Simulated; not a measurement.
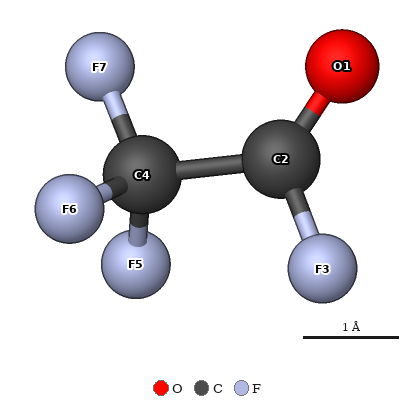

*The structure as given in the input (ball-and-stick view, seen at a tilt; atoms are numbered from 1 in the order of the input).*

## Run report: C₂F₄O (charge −1), geometry relaxation

System: C₂F₄O, charge −1, multiplicity 2.
Method: wB97X-V/def2-SVP, UKS.

The geometry comes from this level: PBE0-D4/def2-TZVP. Figures and captions count atoms from 1; the log counts them from 0 in places.

Input:
```yaml
crystal:
  periodic: [false, false, false]
  atoms:
    - symbol: O
      position_ang: [1.061180, -1.396170, 0.701140]
    - symbol: C
      position_ang: [0.088980, -0.798110, 0.435150]
    - symbol: F
      position_ang: [-1.136840, -1.201010, 0.739860]
    - symbol: C
      position_ang: [0.018150, 0.551850, -0.306440]
    - symbol: F
      position_ang: [-0.697880, 0.418270, -1.418740]
    - symbol: F
      position_ang: [-0.564330, 1.461580, 0.468830]
    - symbol: F
      position_ang: [1.230750, 0.963590, -0.619810]
basis:
  gaussian: {orbitals: def2-SVP}
total_charge: -1
magnetization: {spin_polarized: true, initial_magnetization: 1}
hamiltonian: {xc: {name: wB97X-V}}
relax: {}
```

Run on 1 thread of Intel Xeon @ 2.50GHz (Skylake/Cascade Lake), 64 GiB of memory available, shared host.

Launch command:
```bash
dft run input.yaml --threads 1 --pin off --max-ram 3480MiB --events-out events.jsonl --progress --plain --runs-dir runs
```

Output:
```
The last accepted step is kept in runs//last_step.txt (removed where the run ends without a failure and the disk answers)
Functional definition: wB97X-V
  name "wB97X-V"
  parameter omega = 0.3/bohr
  parameter cx = 0.167
  parameter cx1 = 0.603
  parameter cx2 = 1.194
  parameter css0 = 0.556
  parameter css1 = -0.257
  parameter cos0 = 1.219
  parameter cos1 = -1.850
  parameter b = 6.0
  parameter c = 0.01
  exchange = spin_sum(e_x_unif_sr(omega)*poly(b97_u_x, 1 - cx, cx1, cx2)) + cx*exact_x_sr(omega) + exact_x_lr(omega)
  correlation = spin_sum(e_c_pw_same_spin*poly(b97_u_same, css0, css1))
      + integral(e_c_pw_opposite_spin*poly(b97_u_opposite, cos0, cos1)) + vv10(b, c)
1034 factors; integrals over basis functions are off by at most 3.3e-4 eV
242 factors; integrals over basis functions are off by at most 4.1e-7 eV
mean field evaluation 1: about -14965.2113 eV, gradient 3.8e1 eV
mean field evaluation 2: about -14964.8496 eV, gradient 4.2e1 eV
mean field evaluation 4: about -14970.6261 eV, gradient 1.7e0 eV
mean field evaluation 8: about -14970.6851 eV, gradient 1.1e-1 eV
mean field evaluation 16: about -14970.6853 eV, gradient 2.5e-4 eV
mean field -14970.68526036 eV, -550.1625358232 hartree, gradient 2.2e-5 eV, S^2 0.752689; 0 other end points of the search recorded, 0 dependent functions left out
the calculation of the forces begins
reference -14970.68525979 eV, -550.1625358022 hartree; 29, 28 occupied and 69, 70 virtual orbitals, 1034 factors
relax step   1: F+E_penalty+E_count = -14970.68526036 eV  Δ(F+E_penalty+E_count) = +0.000e0 eV  max|allowed force component| = 7.206e0 eV/Å  Δτ_max = 0.0000 Å  (32 SCF iters, accepted)
these checks for a lower state are left out or cut short: starts, cluster_reference, orbital_swaps, neighbouring_geometries, increment
1034 factors; integrals over basis functions are off by at most 3.9e-4 eV
242 factors; integrals over basis functions are off by at most 4.4e-7 eV
mean field -14971.56221465 eV, -550.1947632992 hartree, gradient 2.4e-5 eV, S^2 0.752836; 0 other end points of the search recorded, 0 dependent functions left out
[... from here on the field's lines of each further geometry are left out, up to the last ...]
relax step   2: F+E_penalty+E_count = -14971.56221465 eV  Δ(F+E_penalty+E_count) = -8.770e-1 eV  max|allowed force component| = 2.210e0 eV/Å  Δτ_max = 0.0965 Å  (35 SCF iters, accepted)
relax step   3: F+E_penalty+E_count = -14971.66365781 eV  Δ(F+E_penalty+E_count) = -1.014e-1 eV  max|allowed force component| = 6.683e-1 eV/Å  Δτ_max = 0.0298 Å  (36 SCF iters, accepted)
relax step   4: F+E_penalty+E_count = -14971.64779517 eV  Δ(F+E_penalty+E_count) = +1.586e-2 eV  max|allowed force component| = 4.452e-1 eV/Å  Δτ_max = 0.0644 Å  (36 SCF iters, rejected (line search))
relax step   5: F+E_penalty+E_count = -14971.67355314 eV  Δ(F+E_penalty+E_count) = -9.895e-3 eV  max|allowed force component| = 9.396e-2 eV/Å  Δτ_max = 0.0186 Å  (36 SCF iters, accepted)
relax step   6: F+E_penalty+E_count = -14971.67425968 eV  Δ(F+E_penalty+E_count) = -7.065e-4 eV  max|allowed force component| = 6.811e-2 eV/Å  Δτ_max = 0.0065 Å  (36 SCF iters, accepted)
relax step   7: F+E_penalty+E_count = -14971.68744057 eV  Δ(F+E_penalty+E_count) = -1.318e-2 eV  max|allowed force component| = 1.330e0 eV/Å  Δτ_max = 0.1465 Å  (40 SCF iters, accepted)
relax step   8: F+E_penalty+E_count = -14971.74518733 eV  Δ(F+E_penalty+E_count) = -5.775e-2 eV  max|allowed force component| = 1.060e0 eV/Å  Δτ_max = 0.0423 Å  (38 SCF iters, accepted)
relax step   9: F+E_penalty+E_count = -14971.49365707 eV  Δ(F+E_penalty+E_count) = +2.515e-1 eV  max|allowed force component| = 4.165e0 eV/Å  Δτ_max = 0.1952 Å  (45 SCF iters, rejected (line search))
relax step  10: F+E_penalty+E_count = -14971.82226793 eV  Δ(F+E_penalty+E_count) = -7.708e-2 eV  max|allowed force component| = 5.184e-1 eV/Å  Δτ_max = 0.0972 Å  (35 SCF iters, accepted)
relax step  11: F+E_penalty+E_count = -14971.85041005 eV  Δ(F+E_penalty+E_count) = -2.814e-2 eV  max|allowed force component| = 8.499e-1 eV/Å  Δτ_max = 0.0975 Å  (37 SCF iters, accepted)
relax step  12: F+E_penalty+E_count = -14971.84857191 eV  Δ(F+E_penalty+E_count) = +1.838e-3 eV  max|allowed force component| = 7.914e-1 eV/Å  Δτ_max = 0.1491 Å  (35 SCF iters, rejected (line search))
relax step  13: F+E_penalty+E_count = -14971.87006444 eV  Δ(F+E_penalty+E_count) = -1.965e-2 eV  max|allowed force component| = 2.040e-1 eV/Å  Δτ_max = 0.0745 Å  (37 SCF iters, accepted)
relax step  14: F+E_penalty+E_count = -14971.87513770 eV  Δ(F+E_penalty+E_count) = -5.073e-3 eV  max|allowed force component| = 6.355e-2 eV/Å  Δτ_max = 0.0749 Å  (37 SCF iters, accepted)
relax step  15: F+E_penalty+E_count = -14971.87587505 eV  Δ(F+E_penalty+E_count) = -7.374e-4 eV  max|allowed force component| = 3.072e-2 eV/Å  Δτ_max = 0.0243 Å  (37 SCF iters, accepted)
relax step  16: F+E_penalty+E_count = -14971.87588058 eV  Δ(F+E_penalty+E_count) = -5.531e-6 eV  max|allowed force component| = 3.096e-2 eV/Å  Δτ_max = 0.0065 Å  (31 SCF iters, accepted)
relax step  17: F+E_penalty+E_count = -14971.87570421 eV  Δ(F+E_penalty+E_count) = +1.764e-4 eV  max|allowed force component| = 5.721e-2 eV/Å  Δτ_max = 0.0072 Å  (37 SCF iters, rejected (line search))
the calculation of the forces begins
reference -14971.87597762 eV, -550.2062938754 hartree; 29, 28 occupied and 69, 70 virtual orbitals, 1034 factors
relax step  18: F+E_penalty+E_count = -14971.87597821 eV  Δ(F+E_penalty+E_count) = -9.762e-5 eV  max|allowed force component| = 9.090e-3 eV/Å  Δτ_max = 0.0031 Å  (30 SCF iters, accepted)
1034 factors; integrals over basis functions are off by at most 3.8e-4 eV
242 factors; integrals over basis functions are off by at most 4.0e-7 eV
mean field evaluation 160: about -14971.8760 eV, gradient 1.7e-5 eV
```

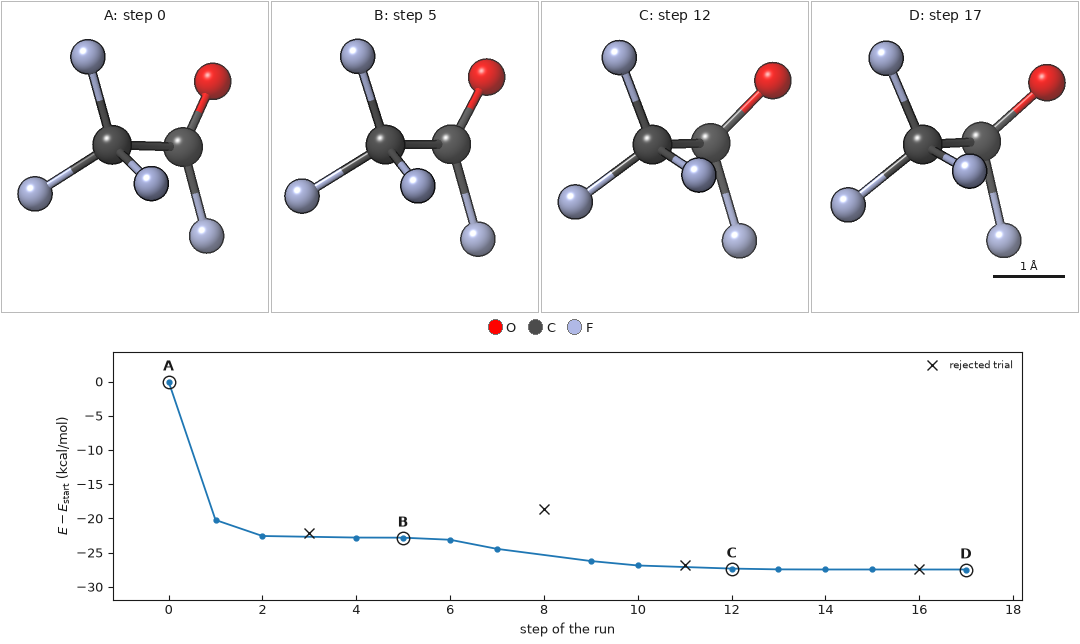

*Frames of the relaxation (ball-and-stick view, seen at a tilt) above the curves, on which the letters mark them (the first geometry is step 0 here and step 1 in the log).*

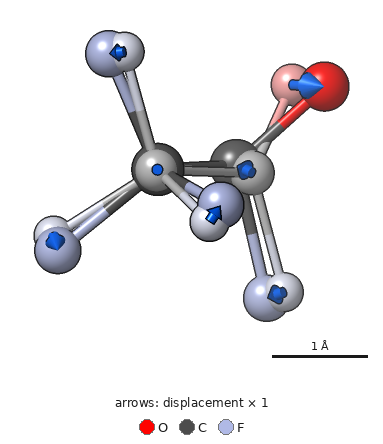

*Start (faint) and end (solid) with the displacements as blue arrows, at true length (ball-and-stick view, seen at a tilt). The two geometries are laid on each other by the best rigid fit.*

The atom that moves furthest after the best rigid fit is O1 (0.46 Å). Largest moves by element: O 0.46 Å, C 0.25 Å, F 0.24 Å. Among the contacts that change: C2–F3 1.326 → 1.452 Å, O1–C2 1.172 → 1.251 Å, C4–F6 1.330 → 1.375 Å, C2–C4 1.542 → 1.503 Å. Among the angles that change: O1–C2–F3 124.0° → 117.4°, O1–C2–C4 126.4° → 120.0°, C2–C4–F6 109.8° → 116.0°. After 17 geometry steps the energy has fallen by 27.5 kcal/mol. The largest force component goes from 7.2 to 0.0091 eV/Å. The line search rejected the trial steps at points 3, 8, 11, 16 (counted from 0) and went back. (Atoms are counted from 1 in the order of the input.)

```
mean field -14971.87597821 eV, -550.2062938972 hartree, gradient 1.8e-5 eV, S^2 0.753828; 1 other end points of the search recorded, 0 dependent functions left out
the calculation of the forces begins
reference -14971.87597762 eV, -550.2062938754 hartree; 29, 28 occupied and 69, 70 virtual orbitals, 1034 factors
Total energy: -14971.87597762 eV, -550.2062938754 hartree
Atom 0 at     1.038389    -1.174697     1.090335 Å, force    -0.006406     0.003809    -0.007870 eV/Å
Atom 1 at     0.162780    -0.921923     0.233159 Å, force     0.000906    -0.004485     0.007869 eV/Å
Atom 2 at    -1.205249    -1.298638     0.542894 Å, force     0.002626     0.000628    -0.001352 eV/Å
Atom 3 at     0.028947     0.471255    -0.314560 Å, force     0.000720     0.009090    -0.002006 eV/Å
Atom 4 at    -0.864908     0.569251    -1.331200 Å, force     0.004186    -0.003036     0.004312 eV/Å
Atom 5 at    -0.369016     1.435638     0.581428 Å, force     0.001162    -0.004206    -0.001451 eV/Å
Atom 6 at     1.209067     0.919113    -0.802066 Å, force    -0.003194    -0.001800     0.000498 eV/Å
Dipole moment:    -0.207663     0.672918    -0.445011 e Å
```

Trajectory as extended XYZ (Å, eV, eV/Å), 15 of the 18 frames kept, from step=1 to step=18:
```
7
Properties=species:S:1:pos:R:3:forces:R:3 step=1 energy=-14970.68526
O     1.0612   -1.3962    0.7011    7.1581  -4.8626   2.2144
C     0.0890   -0.7981    0.4351   -2.7037   7.2062  -3.8174
F    -1.1368   -1.2010    0.7399   -3.7194  -1.2265   0.9284
C     0.0181    0.5518   -0.3064    0.7720  -5.9453   3.2280
F    -0.6979    0.4183   -1.4187   -1.3605   1.3026  -2.0088
F    -0.5643    1.4616    0.4688   -1.2107   2.4811   0.1048
F     1.2308    0.9636   -0.6198    1.0641   1.0445  -0.6493
7
Properties=species:S:1:pos:R:3:forces:R:3 step=2 energy=-14971.56221
O     1.1295   -1.4576    0.7305    0.4027  -0.4871   0.2476
C     0.1047   -0.8064    0.4380    0.7188   2.2103  -1.2838
F    -1.1668   -1.2230    0.7543   -1.1855  -0.5394   0.3817
C     0.0091    0.5096   -0.2824    0.6365  -2.1547   1.1451
F    -0.7143    0.4904   -1.4400   -0.6012   0.1049  -0.6887
F    -0.5827    1.5193    0.4208   -0.5289   0.6788   0.3394
F     1.2206    0.9678   -0.6212    0.5575   0.1872  -0.1413
7
Properties=species:S:1:pos:R:3:forces:R:3 step=3 energy=-14971.66366
O     1.1357   -1.4489    0.7260   -0.3819   0.0563   0.0030
C     0.1123   -0.7823    0.4223    0.6683  -0.0138  -0.0582
F    -1.1835   -1.2172    0.7535   -0.1971  -0.1431   0.0979
C     0.0194    0.4859   -0.2704    0.2828  -0.1559   0.0664
F    -0.7251    0.4855   -1.4397   -0.2227   0.0116  -0.2769
F    -0.5935    1.5163    0.4263   -0.1929   0.2590   0.1635
F     1.2347    0.9607   -0.6179    0.0436  -0.0142   0.0043
7
Properties=species:S:1:pos:R:3:forces:R:3 step=5 energy=-14971.67355
O     1.1284   -1.4613    0.7378   -0.0940   0.0715  -0.0058
C     0.1254   -0.7838    0.4153    0.0869  -0.0851  -0.0172
F    -1.1814   -1.2148    0.7548    0.0032  -0.0007   0.0103
C     0.0256    0.4855   -0.2719    0.0036   0.0087   0.0048
F    -0.7330    0.4871   -1.4462   -0.0026   0.0146   0.0348
F    -0.6005    1.5200    0.4318   -0.0061  -0.0086  -0.0235
F     1.2356    0.9672   -0.6217    0.0090  -0.0003  -0.0033
7
Properties=species:S:1:pos:R:3:forces:R:3 step=6 energy=-14971.67426
O     1.1272   -1.4600    0.7420   -0.0072   0.0367   0.0287
C     0.1262   -0.7871    0.4098   -0.0063  -0.0614  -0.0681
F    -1.1810   -1.2138    0.7574    0.0137   0.0153   0.0065
C     0.0265    0.4847   -0.2730   -0.0241   0.0290   0.0080
F    -0.7339    0.4903   -1.4460    0.0140  -0.0074   0.0238
F    -0.6014    1.5179    0.4320    0.0120  -0.0021   0.0027
F     1.2363    0.9680   -0.6221   -0.0020  -0.0102  -0.0016
7
Properties=species:S:1:pos:R:3:forces:R:3 step=7 energy=-14971.68744
O     1.1098   -1.4230    0.8339    0.2280   0.4410  -0.1363
C     0.1383   -0.8620    0.2845   -0.5014  -1.0411   0.4365
F    -1.1717   -1.1897    0.8116    0.2384   0.3228  -0.3861
C     0.0402    0.4679   -0.2971   -0.8031   1.3297  -0.3961
F    -0.7505    0.5555   -1.4458    0.5417  -0.5397   0.0514
F    -0.6140    1.4724    0.4433    0.5985  -0.2948   0.3718
F     1.2479    0.9789   -0.6304   -0.3021  -0.2178   0.0588
7
Properties=species:S:1:pos:R:3:forces:R:3 step=8 energy=-14971.74519
O     1.1091   -1.3808    0.8374    0.6149   0.0787   0.2462
C     0.1271   -0.8770    0.2680   -0.6789  -0.7050  -0.0190
F    -1.1773   -1.1904    0.8147    0.1237   0.2713  -0.2851
C     0.0321    0.4681   -0.3024   -0.5802   1.0596  -0.2619
F    -0.7420    0.5551   -1.4480    0.3439  -0.3714   0.0124
F    -0.5947    1.4569    0.4605    0.4207  -0.1750   0.2787
F     1.2458    0.9680   -0.6301   -0.2441  -0.1582   0.0287
7
Properties=species:S:1:pos:R:3:forces:R:3 step=9 energy=-14971.49366 accepted=F
O     1.1350   -1.2187    0.9430   -3.3663   0.4754  -2.9677
C     0.0884   -0.9842    0.1350    2.8429   0.1886   4.1648
F    -1.2058   -1.1689    0.8162    0.4265  -0.1016  -0.7161
C    -0.0031    0.4734   -0.3382    0.8078  -0.7220   0.4206
F    -0.7323    0.5840   -1.4542   -0.6607   0.3892  -0.5347
F    -0.5117    1.3829    0.5478   -0.0104  -0.3661  -0.2659
F     1.2295    0.9316   -0.6497   -0.0397   0.1365  -0.1011
7
Properties=species:S:1:pos:R:3:forces:R:3 step=11 energy=-14971.85041
O     1.0941   -1.2456    0.9727   -0.6493   0.1615  -0.4379
C     0.1284   -0.9374    0.2164    0.8499   0.1140   0.4704
F    -1.2036   -1.2047    0.6937   -0.1624  -0.0997   0.0111
C     0.0226    0.4727   -0.3202    0.0208  -0.2213   0.1628
F    -0.7894    0.5542   -1.4047   -0.1111   0.1322  -0.0734
F    -0.4765    1.4132    0.5513    0.0731  -0.0845  -0.1044
F     1.2243    0.9476   -0.7092   -0.0209  -0.0023  -0.0286
7
Properties=species:S:1:pos:R:3:forces:R:3 step=12 energy=-14971.84857 accepted=F
O     1.0434   -1.1478    1.0732    0.1247  -0.0500   0.1935
C     0.1489   -0.9031    0.2344    0.1451  -0.7914  -0.2544
F    -1.2063   -1.2794    0.5670   -0.1222   0.0262   0.0268
C     0.0298    0.4586   -0.3261   -0.0956   0.2140  -0.1024
F    -0.8556    0.5830   -1.3539    0.0862  -0.0416   0.1056
F    -0.3753    1.3787    0.5948   -0.1625   0.5878   0.1122
F     1.2151    0.9100   -0.7894    0.0242   0.0550  -0.0814
7
Properties=species:S:1:pos:R:3:forces:R:3 step=13 energy=-14971.87006
O     1.0687   -1.2087    1.0248   -0.0930   0.0111  -0.0615
C     0.1458   -0.9294    0.2239    0.2040   0.0106   0.0848
F    -1.2081   -1.2456    0.6316   -0.0603  -0.0216  -0.0350
C     0.0267    0.4681   -0.3195   -0.0404   0.0262   0.0026
F    -0.8227    0.5662   -1.3769   -0.0156   0.0017   0.0325
F    -0.4291    1.4134    0.5674    0.0192   0.0124  -0.0208
F     1.2188    0.9360   -0.7513   -0.0138  -0.0404  -0.0026
7
Properties=species:S:1:pos:R:3:forces:R:3 step=14 energy=-14971.87514
O     1.0495   -1.1799    1.0723   -0.0300  -0.0104   0.0143
C     0.1604   -0.9223    0.2309   -0.0374  -0.0547  -0.0112
F    -1.2101   -1.2813    0.5658    0.0635   0.0001  -0.0022
C     0.0285    0.4695   -0.3161   -0.0332  -0.0006  -0.0216
F    -0.8537    0.5692   -1.3446    0.0145  -0.0075   0.0362
F    -0.3866    1.4242    0.5806    0.0191   0.0398  -0.0181
F     1.2121    0.9205   -0.7888    0.0035   0.0333   0.0026
7
Properties=species:S:1:pos:R:3:forces:R:3 step=16 energy=-14971.87588
O     1.0378   -1.1729    1.0911    0.0028  -0.0148   0.0034
C     0.1636   -0.9226    0.2320   -0.0039   0.0247   0.0230
F    -1.2051   -1.2971    0.5402   -0.0115  -0.0223   0.0100
C     0.0288    0.4713   -0.3136    0.0152  -0.0083  -0.0310
F    -0.8656    0.5675   -1.3295   -0.0063   0.0152  -0.0044
F    -0.3680    1.4357    0.5822   -0.0008  -0.0083   0.0009
F     1.2085    0.9182   -0.8025    0.0046   0.0138  -0.0021
7
Properties=species:S:1:pos:R:3:forces:R:3 step=17 energy=-14971.87570 accepted=F
O     1.0388   -1.1772    1.0886    0.0128   0.0132   0.0325
C     0.1610   -0.9185    0.2361    0.0039  -0.0333  -0.0572
F    -1.2041   -1.3042    0.5412   -0.0075   0.0236   0.0060
C     0.0283    0.4733   -0.3134    0.0067  -0.0482   0.0149
F    -0.8653    0.5687   -1.3302   -0.0037   0.0099  -0.0036
F    -0.3685    1.4410    0.5793   -0.0051   0.0214   0.0086
F     1.2097    0.9169   -0.8016   -0.0071   0.0134  -0.0011
7
Properties=species:S:1:pos:R:3:forces:R:3 step=18 energy=-14971.87598
O     1.0384   -1.1747    1.0903   -0.0064   0.0038  -0.0079
C     0.1628   -0.9219    0.2332    0.0009  -0.0045   0.0079
F    -1.2052   -1.2986    0.5429    0.0026   0.0006  -0.0014
C     0.0289    0.4713   -0.3146    0.0007   0.0091  -0.0020
F    -0.8649    0.5693   -1.3312    0.0042  -0.0030   0.0043
F    -0.3690    1.4356    0.5814    0.0012  -0.0042  -0.0015
F     1.2091    0.9191   -0.8021   -0.0032  -0.0018   0.0005
```

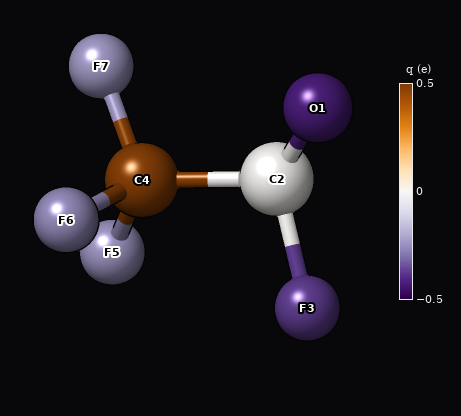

*Mulliken charges, as the colour of each atom (ball-and-stick view, seen at a tilt; atoms are numbered from 1 in the order of the input).*

By element: O −0.41, C +0.01 to +0.48 and F −0.36 to −0.23 e.

Results in brief:

| quantity | value |
| --- | --- |
| outcome | converged |
| total energy | −550.206294 hartree |
| basis functions | 98 |
| largest force | 0.011 eV/Å |
| ⟨S²⟩ | 0.754 |
| SCF solution under orbital rotations | stable |
| wall time | 6.2 min |
| peak memory | 0.45 GiB |
